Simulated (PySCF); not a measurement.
**Excited-state calculation, with input and output: C₇H₆**

The run: excited-state calculation of C₇H₆. Method and program: TDDFT PBE0/def2-SVPD, vertical, IEF-PCM chloroform (non-equilibrium linear response), core orbitals frozen in the response (PySCF 2.14.0).

The geometry comes from this level: GFN2-xTB. It belongs to a series of runs on one base structure; here: solvent chloroform; PBE0/def2-SVPD; 3 states.

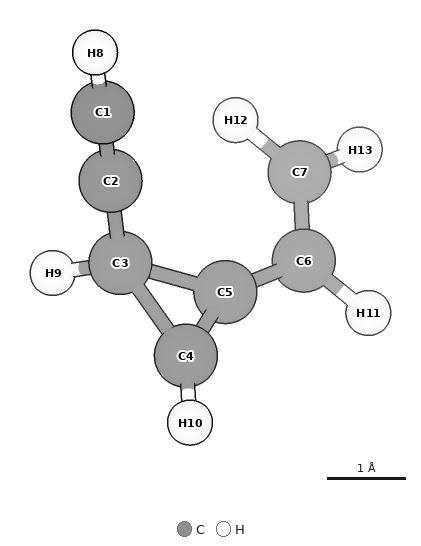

Fig. 1: The input geometry (ball-and-stick view, seen at a tilt; atoms are numbered from 1 in the order of the input).

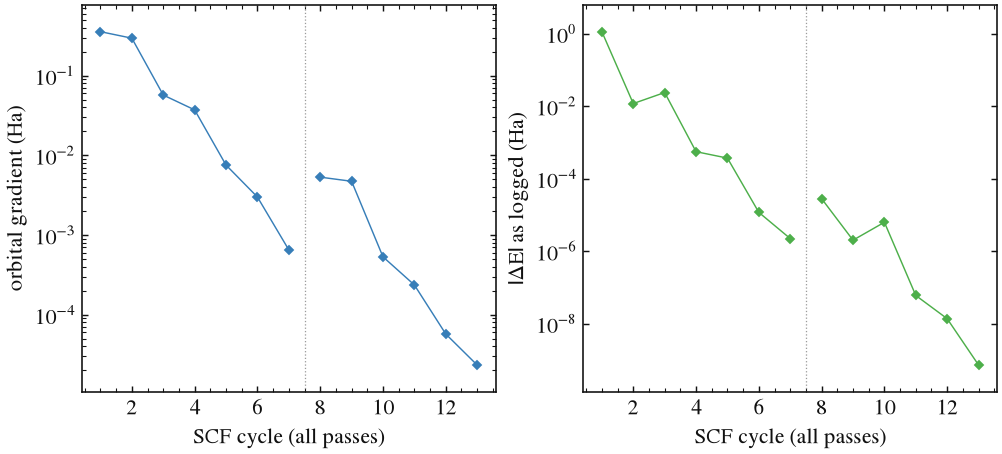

Fig. 2: Convergence of the self-consistent field: orbital gradient and size of the energy change against the SCF cycle. The dotted line marks the change from a coarse to the final integration grid. The first 7 cycles use a coarse grid, the final grid takes over at cycle 8, and the field converges after 13 cycles in all.

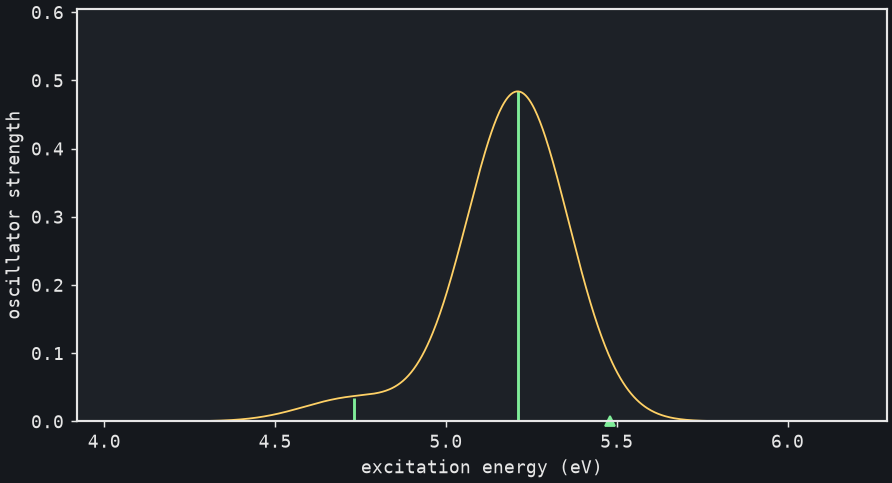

Fig. 3: Computed excitations as sticks (degenerate states added up, dark ones marked on the axis), with a Gaussian envelope of 0.35 eV full width at half maximum, scaled to the tallest. Of the 3 states the lowest lies at 4.73 eV (f = 0.034); the strongest line is at 5.21 eV, or 238 nm (f = 0.484).

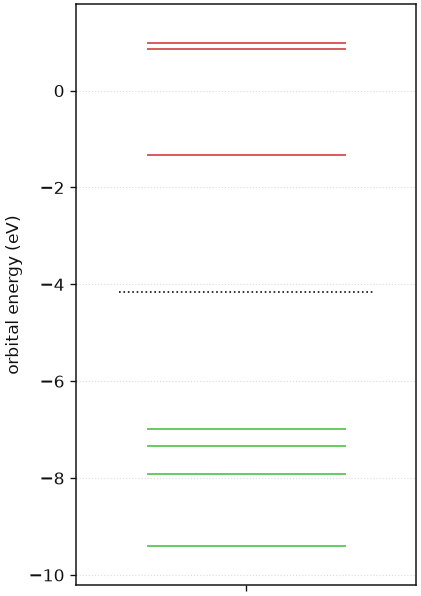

Fig. 4: Orbital energies near the frontier; the dotted line parts filled from empty levels, and levels within 0.02 eV of each other stand side by side. Highest filled −6.99 eV, lowest empty −1.33 eV, 5.66 eV apart.

These pictures come from the run below.

**Input file**
```
{"job": {"kind": "uv", "xc": "PBE0", "basis": "def2-SVPD", "solvent": "chloroform", "nstates": 3, "ntriplets": 0, "tda": false}, "charge": 0, "multiplicity": 1}
C      2.773823     0.213066     0.914556
C      1.785139    -0.369235     0.567906
C      0.607058    -1.062552     0.142525
C      0.249174    -1.104852    -1.321612
C     -0.494761    -0.322339    -0.584036
C     -1.566374     0.589740    -0.398490
C     -1.831992     1.160907     0.774463
H      3.640975     0.715696     1.224083
H      0.347899    -1.910086     0.775984
H      0.529300    -1.516514    -2.258981
H     -2.168934     0.799435    -1.274107
H     -1.227779     0.955866     1.642596
H     -2.647915     1.851354     0.898792
```

The first line tells a small driver script what to run in PySCF; the rest is the geometry in Å.

Command:
```bash
OMP_NUM_THREADS=1 python <driver script> task.json out
```

**What the program printed**
```
coarse grid: 11328 points
cycle   1  E = -269.5798408854  dE =  1.131e+00  |g| = 3.557e-01  |ddm| = 9.563e+00
cycle   2  E = -269.5916047071  dE = -1.176e-02  |g| = 2.948e-01  |ddm| = 2.244e+00
cycle   3  E = -269.6153136053  dE = -2.371e-02  |g| = 5.707e-02  |ddm| = 9.039e-01
cycle   4  E = -269.6158668901  dE = -5.533e-04  |g| = 3.716e-02  |ddm| = 1.554e-01
cycle   5  E = -269.6162345829  dE = -3.677e-04  |g| = 7.550e-03  |ddm| = 8.069e-02
cycle   6  E = -269.6162462782  dE = -1.170e-05  |g| = 3.000e-03  |ddm| = 1.900e-02
cycle   7  E = -269.6162484973  dE = -2.219e-06  |g| = 6.518e-04  |ddm| = 6.134e-03
final grid: 110688 points
cycle   8  E = -269.6596828459  dE = -2.795e-05  |g| = 5.326e-03  |ddm| = 1.396e-01
cycle   9  E = -269.6596848462  dE = -2.000e-06  |g| = 4.726e-03  |ddm| = 2.688e-02
cycle  10  E = -269.6596910902  dE = -6.244e-06  |g| = 5.330e-04  |ddm| = 1.149e-02
cycle  11  E = -269.6596911499  dE = -5.966e-08  |g| = 2.366e-04  |ddm| = 1.407e-03
cycle  12  E = -269.6596911635  dE = -1.364e-08  |g| = 5.737e-05  |ddm| = 4.180e-04
cycle  13  E = -269.6596911642  dE = -7.185e-10  |g| = 2.341e-05  |ddm| = 1.521e-04
converged SCF energy = -269.6596911642

Static polarisability (au): isotropic 102.871, principal 70.999 110.048 127.566

Singlet excitations
state   eV       nm        f      main configurations
  1   4.7311    262.1   0.03443   H-1->L 0.77, H->L 0.20
  2   5.2101    238.0   0.48385   H->L 0.76, H-1->L 0.20
  3   5.4798    226.3   0.00079   H-2->L 0.97
```

**Key numbers**

| quantity | value |
| --- | --- |
| outcome | converged |
| total energy | −269.659691 hartree |
| HOMO | −6.99 eV |
| LUMO | −1.33 eV |
| dipole moment | 1.65 D |
| mean polarisability | 102.87 a.u. |
| lowest excitation | 4.73 eV |
| hardware | 1 CPU thread, shared host |
| wall time | 14 s |
| peak memory | 0.85 GiB |

Settings chosen away from the usual ones: solvent chloroform; PBE0/def2-SVPD; 3 states.

Hardware used: one thread of Intel Xeon 6975P-C. The machine was shared with other jobs.
